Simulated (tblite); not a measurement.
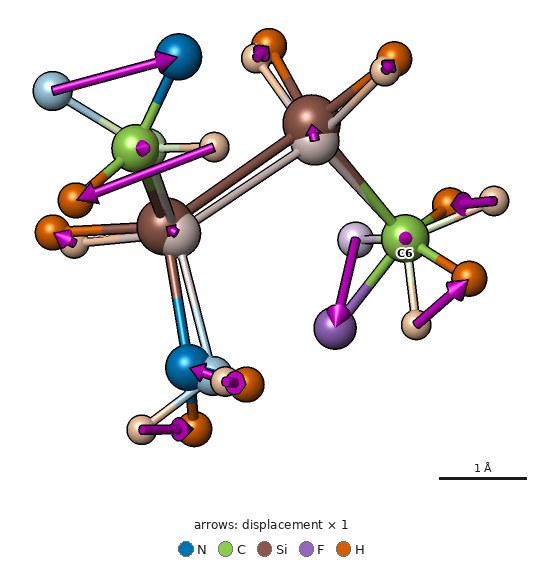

A relaxation of C2H8FN2Si2 (multiplicity 2). The starting structure is drawn faded, the final one solid; purple arrows show the displacements, at their true length. The two geometries are superimposed by the best rigid fit.

A ball-and-stick model, seen from a free direction.

The calculation used GFN2-xTB geometry optimisation, gas phase in tblite. 

What did the optimiser do to the structure, and how much energy did it gain?

Answer. An H atom moves most after the best rigid fit: 1.72 Å. By element the largest moves are H 1.72 Å, N 1.54 Å, F 1.40 Å, Si 0.21 Å, C 0.19 Å. Some distances before and after: C–Si 1.845 → 1.970 Å, Si–Si 2.212 → 2.324 Å, C–N 1.279 → 1.205 Å, C–Si 1.865 → 1.934 Å. Bond angles that change, for instance: Si–N–H 108.3° → 117.9°, Si–N–H 111.7° → 119.9°, Si–Si–H 109.0° → 117.0°. Among other motions, groups turn about C–Si by about 105°, C–Si by about 55°. The energy falls by 80.1 kJ/mol in 216 geometry steps.

Timing: the GFN2-xTB geometry optimisation behind this (15 atoms in its input) took 1.6 s of wall time on one thread of Arm Neoverse V1, with a peak memory of 0.18 GiB. The host was shared, so the time is rough.
